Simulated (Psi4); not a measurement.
# SiH₃ (charge −1): single-point calculation (part 1 of 3)

- system: SiH₃, charge −1, SMILES [SiH3-]
- method: DLPNO-CCSD(T)/6-311G**, RHF (Psi4 1.11)

The geometry comes from this level: PBE0-D4/def2-TZVPD.

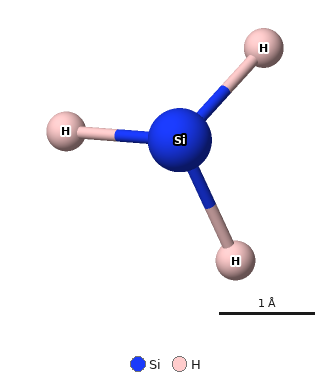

*The input geometry (ball-and-stick view, seen at a tilt).*

Key numbers

```tsv
quantity	value
outcome	converged
total energy	−290.785262 hartree
SCF energy	−290.636268 hartree
MP2 energy	−290.754431 hartree
CCSD energy	−290.781941 hartree
correlation energy	−0.148994 hartree
(T) correction	−0.003321 hartree
basis functions	44
T1 diagnostic	0.011
HOMO of the SCF reference	−1.75 eV
LUMO of the SCF reference	8.89 eV
hardware	1 thread of AMD EPYC (Zen 5), 16 GiB of memory available, shared host
wall time	2.1 s
peak memory	0.21 GiB
```

Remarks

Settings chosen away from the usual ones: r_convergence set to 1e-09; df_basis_mp2 set to cc-pvtz-ri; print_mos set to true.

The input (h3si.inp)
```
memory 1.6 GB

molecule m {
  -1 1
  Si
  H 1 1.545618
  H 1 1.545667 2 94.0712
  H 1 1.545715 2 94.06746 3 94.37823
  symmetry c1
}

set {
  basis           6-311G**
  reference       rhf
  scf_type        df
  freeze_core     true
  pno_convergence normal
  r_convergence   1e-09
  df_basis_mp2    cc-pvtz-ri
  print_mos       true
}

energy("dlpno-ccsd(t)")
```

Launch command:
```bash
psi4 h3si.inp h3si.out -n 1
```

What the program printed
```
Psi4 1.11 release

   => Loading Basis Set <=

    Name: 6-311G**
    Role: ORBITAL
    Keyword: BASIS

         ---------------------------------------------------------
                                   SCF
                              RHF Reference
                        1 Threads,   1525 MiB Core
         ---------------------------------------------------------

  ==> Geometry <==

    Molecular point group: c1
    Full point group: C1

    Geometry (in Angstrom), charge = -1, multiplicity = 1:

       Center              X                  Y                   Z               Mass
    ------------   -----------------  -----------------  -----------------  -----------------
         SI          -0.049978449122    -0.046296401769    -0.043116234008    27.976926534650
         H           -0.049978449122    -0.046296401769     1.502501765992     1.007825032230
         H           -0.049978449122     1.495470255102    -0.152852511745     1.007825032230
         H            1.487343949242    -0.163999354105    -0.152755276894     1.007825032230

  Running in c1 symmetry.

  Rotational constants: A =      3.79405  B =      3.79397  C =      3.26874 [cm^-1]
  Rotational constants: A = 113742.74366  B = 113740.40621  C =  97994.47553 [MHz]
  Nuclear repulsion =   15.080985266011217

  Charge       = -1
  Multiplicity = 1
  Electrons    = 18
  Nalpha       = 9
  Nbeta        = 9

  ==> Algorithm <==

  SCF Algorithm Type is DF.
  DIIS enabled.
  MOM disabled.
  Fractional occupation disabled.
  Guess Type is SAD.
  Energy threshold   = 1.00e-08
  Density threshold  = 1.00e-08
  Integral threshold = 1.00e-12

  ==> Primary Basis <==

  Basis Set: 6-311G**
    Blend: 6-311G**
    Number of shells: 24
    Number of basis functions: 44
    Number of Cartesian functions: 45
    Spherical Harmonics?: true
    Max angular momentum: 2

   => Loading Basis Set <=

    Name: (6-311G** AUX)
    Role: JKFIT
    Keyword: DF_BASIS_SCF

  ==> Integral Setup <==

  DFHelper Memory: AOs need 0.004 GiB; user supplied 1.118 GiB.
  SCF_SUBTYPE=INCORE selected. In-core MEM_DF algorithm will be used.
  Using in-core AOs.

  ==> MemDFJK: Density-Fitted J/K Matrices <==

    J tasked:                   Yes
    K tasked:                   Yes
    wK tasked:                   No
    Memory [MiB]:              1144
    Algorithm:                 Core
    Schwarz Cutoff:           1E-12
    Mask sparsity (%):       0.0000
    Fitting Condition:        1E-10

   => Auxiliary Basis Set <=

  Basis Set: (6-311G** AUX)
    Blend: CC-PVTZ-JKFIT
    Number of shells: 67
    Number of basis functions: 211
    Number of Cartesian functions: 250
    Spherical Harmonics?: true
    Max angular momentum: 4

  Minimum eigenvalue in the overlap matrix is 1.2743935923E-02.
  Reciprocal condition number of the overlap matrix is 2.7003686732E-03.
    Using symmetric orthogonalization.

  ==> Pre-Iterations <==

  SCF Guess: Superposition of Atomic Densities via on-the-fly atomic UHF (no occupation information).

   -------------------------
    Irrep   Nso     Nmo
   -------------------------
     A         44      44
   -------------------------
    Total      44      44
   -------------------------

  ==> Iterations <==

                           Total Energy        Delta E     RMS |[F,P]|

   @DF-RHF iter SAD:  -290.06106820506443   -2.90061e+02   0.00000e+00
   @DF-RHF iter   1:  -290.58670900726213   -5.25641e-01   5.99741e-03 ADIIS/DIIS
   @DF-RHF iter   2:  -290.63272934096415   -4.60203e-02   2.21416e-03 ADIIS/DIIS
   @DF-RHF iter   3:  -290.63584836568310   -3.11902e-03   3.67255e-04 ADIIS/DIIS
   @DF-RHF iter   4:  -290.63624027132221   -3.91906e-04   8.25033e-05 DIIS
   @DF-RHF iter   5:  -290.63626717637544   -2.69051e-05   1.21022e-05 DIIS
   @DF-RHF iter   6:  -290.63626781551773   -6.39142e-07   2.59895e-06 DIIS
   @DF-RHF iter   7:  -290.63626785398424   -3.84665e-08   5.05669e-07 DIIS
   @DF-RHF iter   8:  -290.63626785555778   -1.57354e-09   7.95727e-08 DIIS
   @DF-RHF iter   9:  -290.63626785559200   -3.42197e-11   1.31935e-08 DIIS
   @DF-RHF iter  10:  -290.63626785559245   -4.54747e-13   3.38032e-09 DIIS
  Energy and wave function converged.

  ==> Post-Iterations <==

    Orbital Energies [Eh]
    ---------------------

    Doubly Occupied:

       1A    -68.515625     2A     -5.860312     3A     -3.965763
       4A     -3.965763     5A     -3.964889     6A     -0.450712
       7A     -0.213684     8A     -0.213666     9A     -0.064209

    Virtual:

      10A      0.326610    11A      0.326615    12A      0.354727
      13A      0.469717    14A      0.474683    15A      0.474684
      16A      0.702676    17A      0.702688    18A      0.752578
      19A      0.874260    20A      1.020948    21A      1.020949
      22A      1.054462    23A      1.288612    24A      1.288645
      25A      1.588259    26A      1.592754    27A      1.592764
      28A      1.806440    29A      1.887764    30A      1.887767
      31A      2.046093    32A      2.046108    33A      2.124447
      34A      2.368753    35A      2.549133    36A      2.549205
      37A      3.104866    38A      3.104877    39A      3.130436
      40A      6.326312    41A     12.431686    42A     12.449264
      43A     12.449301    44A    144.087326

    Final Occupation by Irrep:
              A
    DOCC [     9 ]
    NA   [     9 ]
    NB   [     9 ]

  @DF-RHF Final Energy:  -290.63626785559245

   => Energetics <=

    Nuclear Repulsion Energy =             15.0809852660112167
    One-Electron Energy =                -437.0052582917798532
    Two-Electron Energy =                 131.2880051701761772
    Total Energy =                       -290.6362678555924504

Computation Completed

Properties will be evaluated at   0.000000,   0.000000,   0.000000 [a0]

Properties computed using the SCF density matrix

 Multipole Moments:

 ------------------------------------------------------------------------------------
     Multipole            Electronic (a.u.)      Nuclear  (a.u.)        Total (a.u.)
 ------------------------------------------------------------------------------------

 L = 1.  Multiply by 2.5417464519 to convert [e a0] to [Debye]
 Dipole X            :         -1.3515321            1.2995434           -0.0519887
 Dipole Y            :         -1.2518601            1.2038025           -0.0480575
 Dipole Z            :         -1.1657864            1.1211116           -0.0446748
 Magnitude           :                                                    0.0837149

 ------------------------------------------------------------------------------------

  ==> Molecular Orbitals <==

                            1            2            3            4            5

 1    SI1 s0        0.4177918    0.1168747    0.0000001    0.0000001    0.0005869
 2    SI1 s0        0.6474787    0.3084914    0.0000002    0.0000002    0.0015940
 3    SI1 s0        0.0104913   -0.5512061   -0.0000004   -0.0000005   -0.0036402
 4    SI1 s0       -0.0014723   -0.5663091   -0.0000003   -0.0000003   -0.0020253
 5    SI1 s0        0.0007315   -0.0411445    0.0000003    0.0000003    0.0017188
 6    SI1 s0       -0.0006109    0.0247715   -0.0000004   -0.0000004   -0.0016892
 7    SI1 p0        0.0000523   -0.0006283    0.3311248    0.0684984    0.2142815
 8    SI1 p+1       0.0000607   -0.0007282   -0.0986336   -0.2980598    0.2484600
 9    SI1 p-1       0.0000562   -0.0006746   -0.2018383    0.2580294    0.2301214
 10   SI1 p0       -0.0000245   -0.0016536    0.5776324    0.1194923    0.3733031
 11   SI1 p+1      -0.0000284   -0.0019167   -0.1720620   -0.5199523    0.4328465
 12   SI1 p-1      -0.0000263   -0.0017756   -0.3520980    0.4501209    0.4008984
 13   SI1 p0        0.0000135   -0.0003268    0.0376136    0.0077809    0.0234943
 14   SI1 p+1       0.0000157   -0.0003785   -0.0112043   -0.0338580    0.0272423
 15   SI1 p-1       0.0000145   -0.0003508   -0.0229277    0.0293105    0.0252313
 16   SI1 p0        0.0000349   -0.0005746   -0.0031479   -0.0006512   -0.0019254
 17   SI1 p+1       0.0000404   -0.0006663    0.0009377    0.0028336   -0.0022325
 18   SI1 p-1       0.0000374   -0.0006171    0.0019188   -0.0024530   -0.0020677
 19   SI1 p0       -0.0000820    0.0029813    0.0011933    0.0002468    0.0004237
 20   SI1 p+1      -0.0000950    0.0034554   -0.0003556   -0.0010744    0.0004915
 21   SI1 p-1      -0.0000880    0.0032010   -0.0007275    0.0009299    0.0004551
 22   SI1 d0        0.0000005   -0.0000155    0.0005026    0.0001039   -0.0000289
 23   SI1 d+1      -0.0000037    0.0001250    0.0001444   -0.0000885    0.0002335
 24   SI1 d-1      -0.0000034    0.0001158    0.0000867    0.0001457    0.0002164
 25   SI1 d+2      -0.0000003    0.0000103    0.0000966   -0.0005249    0.0000192
 26   SI1 d-2      -0.0000040    0.0001342   -0.0001588    0.0000089    0.0002508
 27   H2 s0         0.0000166   -0.0003506    0.0005035    0.0001041    0.0003123
 28   H2 s0        -0.0000962    0.0017234    0.0006615    0.0001369    0.0006091
 29   H2 s0         0.0001713   -0.0062530   -0.0003652   -0.0000755    0.0002947
 30   H2 p0         0.0000511   -0.0005773    0.0000332    0.0000068   -0.0001329
 31   H2 p+1       -0.0000025   -0.0000100   -0.0000733   -0.0000339   -0.0000063
 32   H2 p-1       -0.0000023   -0.0000093   -0.0000754    0.0000046   -0.0000058
 33   H3 s0         0.0000166   -0.0003506   -0.0003418    0.0003839    0.0003123
 34   H3 s0        -0.0000962    0.0017233   -0.0004491    0.0005045    0.0006091
 35   H3 s0         0.0001713   -0.0062526    0.0002482   -0.0002785    0.0002946
 36   H3 p0        -0.0000059    0.0000317    0.0000647   -0.0000430    0.0000036
 37   H3 p+1       -0.0000025   -0.0000100    0.0000386   -0.0000709   -0.0000063
 38   H3 p-1        0.0000508   -0.0005766   -0.0000181    0.0000224   -0.0001329
 39   H4 s0         0.0000166   -0.0003505   -0.0001615   -0.0004878    0.0003124
 40   H4 s0        -0.0000962    0.0017232   -0.0002121   -0.0006411    0.0006092
 41   H4 s0         0.0001713   -0.0062524    0.0001173    0.0003542    0.0002945
 42   H4 p0        -0.0000059    0.0000317    0.0000423    0.0000651    0.0000036
 43   H4 p+1        0.0000505   -0.0005757   -0.0000072   -0.0000216   -0.0001329
 44   H4 p-1       -0.0000063    0.0000340    0.0000079    0.0000823    0.0000039

            Ene   -68.5156245   -5.8603123   -3.9657634   -3.9657632   -3.9648891
            Sym             A            A            A            A            A
            Occ             2            2            2            2            2

                            6            7            8            9           10

 1    SI1 s0        0.0227256    0.0000003    0.0000002    0.0125612    0.0000015
 2    SI1 s0        0.0631014    0.0000008    0.0000005    0.0350748    0.0000043
 3    SI1 s0       -0.1383996   -0.0000016   -0.0000009   -0.0789502   -0.0000100
 4    SI1 s0       -0.2505327   -0.0000039   -0.0000027   -0.1449036   -0.0000164
 5    SI1 s0        0.4181760    0.0000048    0.0000025    0.2326748    0.0000136
 6    SI1 s0        0.2504776    0.0000187    0.0000185    0.4203477    0.0001817
 7    SI1 p0       -0.0099419    0.0451553    0.0166079    0.0355338    0.0066452
 8    SI1 p+1      -0.0115183   -0.0076081   -0.0440268    0.0411820   -0.0163681
 9    SI1 p-1      -0.0106724   -0.0338420    0.0320571    0.0381522    0.0114764
 10   SI1 p0       -0.0191755    0.0857609    0.0315425    0.0669655    0.0145868
 11   SI1 p+1      -0.0222164   -0.0144496   -0.0836178    0.0776101   -0.0359286
 12   SI1 p-1      -0.0205846   -0.0642742    0.0608843    0.0719001    0.0251913
 13   SI1 p0        0.0222846   -0.1039322   -0.0382260   -0.0850250   -0.0343919
 14   SI1 p+1       0.0258184    0.0175109    0.1013341   -0.0985402    0.0847053
 15   SI1 p-1       0.0239220    0.0778923   -0.0737845   -0.0912905   -0.0593927
 16   SI1 p0        0.0226846   -0.1732446   -0.0637199   -0.1572708    0.0414724
 17   SI1 p+1       0.0262823    0.0291911    0.1689275   -0.1822725   -0.1021153
 18   SI1 p-1       0.0243517    0.1298428   -0.1229969   -0.1688609    0.0716105
 19   SI1 p0       -0.0076891   -0.0466520   -0.0171633   -0.2306513   -0.5532403
 20   SI1 p+1      -0.0089140    0.0078597    0.0454978   -0.2673280    1.3626282
 21   SI1 p-1      -0.0082565    0.0349627   -0.0331285   -0.2476514   -0.9553956
 22   SI1 d0        0.0003016   -0.0702862   -0.0258547   -0.0001100    0.0312406
 23   SI1 d+1      -0.0024121   -0.0007348   -0.0062645    0.0008819    0.0076590
 24   SI1 d-1      -0.0022364   -0.0045813    0.0047902    0.0008184   -0.0063602
 25   SI1 d+2      -0.0002000   -0.0259494    0.0697327    0.0000737   -0.0768210
 26   SI1 d-2      -0.0025897   -0.0014660   -0.0066087    0.0009470    0.0078268
 27   H2 s0         0.0822037   -0.1434279   -0.0527567   -0.0461078    0.0277037
 28   H2 s0         0.1436628   -0.2726067   -0.1002740   -0.1073420    0.0015284
 29   H2 s0         0.0788749   -0.2826171   -0.1039606   -0.0467681    0.5088065
 30   H2 p0        -0.0166390    0.0182998    0.0067312    0.0046368    0.0028771
 31   H2 p+1       -0.0000541    0.0018675    0.0037246   -0.0045706    0.0068597
 32   H2 p-1       -0.0000498    0.0037034   -0.0019165   -0.0042342   -0.0047663
 33   H3 s0         0.0821952    0.1174077   -0.0978289   -0.0461082    0.0457523
 34   H3 s0         0.1436493    0.2231502   -0.1859416   -0.1073412    0.0025142
 35   H3 s0         0.0788697    0.2313496   -0.1927810   -0.0467741    0.8403350
 36   H3 p0         0.0011317   -0.0030576   -0.0014474   -0.0045526   -0.0033956
 37   H3 p+1       -0.0000540   -0.0005094    0.0041352   -0.0045703    0.0068766
 38   H3 p-1       -0.0165991   -0.0152358    0.0124107    0.0043244    0.0045219
 39   H4 s0         0.0821872    0.0260253    0.1505927   -0.0461061   -0.0734646
 40   H4 s0         0.1436361    0.0494643    0.2862259   -0.1073352   -0.0039986
 41   H4 s0         0.0788653    0.0512834    0.2967601   -0.0467673   -1.3495211
 42   H4 p0         0.0011305   -0.0032672   -0.0008805   -0.0045519   -0.0017777
 43   H4 p+1       -0.0165535   -0.0033761   -0.0195349    0.0039628   -0.0080831
 44   H4 p-1        0.0012134    0.0025566   -0.0019938   -0.0048872   -0.0037205

            Ene    -0.4507122   -0.2136842   -0.2136658   -0.0642094    0.3266103
            Sym             A            A            A            A            A
            Occ             2            2            2            2            0

                           11           12           13           14           15

 1    SI1 s0        0.0000013    0.0152091    0.0004536   -0.0000002   -0.0000003
 2    SI1 s0        0.0000037    0.0434075    0.0017896   -0.0000007   -0.0000008
 3    SI1 s0       -0.0000085   -0.1060155   -0.0087237    0.0000021    0.0000024
 4    SI1 s0       -0.0000142   -0.1475439    0.0110299    0.0000009    0.0000013
 5    SI1 s0        0.0000123   -0.0128343   -0.1330919    0.0000098    0.0000092
 6    SI1 s0        0.0001503    2.9250681    0.1621468   -0.0000565   -0.0000755
 7    SI1 p0        0.0165082   -0.0032733    0.0336546    0.0488695    0.0291629
 8    SI1 p+1      -0.0023219   -0.0037930    0.0389811    0.0007607   -0.0528625
 9    SI1 p-1      -0.0128715   -0.0035143    0.0361198   -0.0463540    0.0298787
 10   SI1 p0        0.0362377   -0.0073395    0.0510595    0.0769111    0.0458969
 11   SI1 p+1      -0.0050967   -0.0085040    0.0591388    0.0011975   -0.0831948
 12   SI1 p-1      -0.0282543   -0.0078795    0.0547985   -0.0729518    0.0470234
 13   SI1 p0       -0.0854462    0.0172686    0.0191161    0.0095613    0.0057053
 14   SI1 p+1       0.0120166    0.0200044    0.0221546    0.0001471   -0.0103469
 15   SI1 p-1       0.0666194    0.0185362    0.0205238   -0.0090724    0.0058454
 16   SI1 p0        0.1030598   -0.0050174   -0.6404517   -0.8621357   -0.5144769
 17   SI1 p+1      -0.0144877   -0.0057890   -0.7418688   -0.0134131    0.9325904
 18   SI1 p-1      -0.0803384   -0.0053705   -0.6873943    0.8177690   -0.5271035
 19   SI1 p0       -1.3747209    0.8561820    0.6965561    0.3462034    0.2065957
 20   SI1 p+1       0.1933482    0.9919687    0.8072208    0.0053262   -0.3747963
 21   SI1 p-1       1.0718204    0.9190887    0.7478228   -0.3285631    0.2117060
 22   SI1 d0        0.0776132   -0.0002324   -0.0002164   -0.0166847   -0.0099594
 23   SI1 d+1      -0.0003314    0.0017769    0.0017173   -0.0025402   -0.0003807
 24   SI1 d-1       0.0051125    0.0016503    0.0015937   -0.0013530   -0.0020322
 25   SI1 d+2       0.0313526    0.0001524    0.0001426   -0.0099636    0.0169746
 26   SI1 d-2       0.0024310    0.0019072    0.0018447    0.0023759   -0.0003354
 27   H2 s0         0.0688254   -0.0320256   -0.0156695    0.0056644    0.0033809
 28   H2 s0         0.0037580    0.1399017   -0.1924510   -0.2615611   -0.1560979
 29   H2 s0         1.2642876   -1.5672127    0.1382486    0.9576653    0.5715418
 30   H2 p0         0.0071503   -0.0010641   -0.0033698   -0.0069260   -0.0041332
 31   H2 p+1        0.0010367    0.0003604   -0.0001382    0.0004044    0.0036597
 32   H2 p-1        0.0054371    0.0003348   -0.0001279    0.0033917   -0.0016653
 33   H3 s0        -0.0584107   -0.0320171   -0.0156715   -0.0057568    0.0032150
 34   H3 s0        -0.0031697    0.1399007   -0.1923735    0.2660328   -0.1484461
 35   H3 s0        -1.0730691   -1.5669808    0.1379063   -0.9738095    0.5434616
 36   H3 p0        -0.0061000    0.0004099    0.0001102   -0.0038334   -0.0014796
 37   H3 p+1        0.0009118    0.0003601   -0.0001386   -0.0005100    0.0036464
 38   H3 p-1       -0.0065176   -0.0010361   -0.0033682    0.0067888   -0.0040453
 39   H4 s0        -0.0104231   -0.0320091   -0.0156723    0.0000971   -0.0065917
 40   H4 s0        -0.0005571    0.1398994   -0.1923296   -0.0043948    0.3046396
 41   H4 s0        -0.1915251   -1.5667750    0.1376901    0.0161405   -1.1150021
 42   H4 p0        -0.0067505    0.0004092    0.0001089   -0.0031222   -0.0026710
 43   H4 p+1       -0.0011471   -0.0010047   -0.0033681   -0.0001110    0.0077062
 44   H4 p-1        0.0055246    0.0004385    0.0001180    0.0029843   -0.0027759

            Ene     0.3266155    0.3547269    0.4697167    0.4746825    0.4746838
            Sym             A            A            A            A            A
            Occ             0            0            0            0            0

                           16           17           18           19           20
```
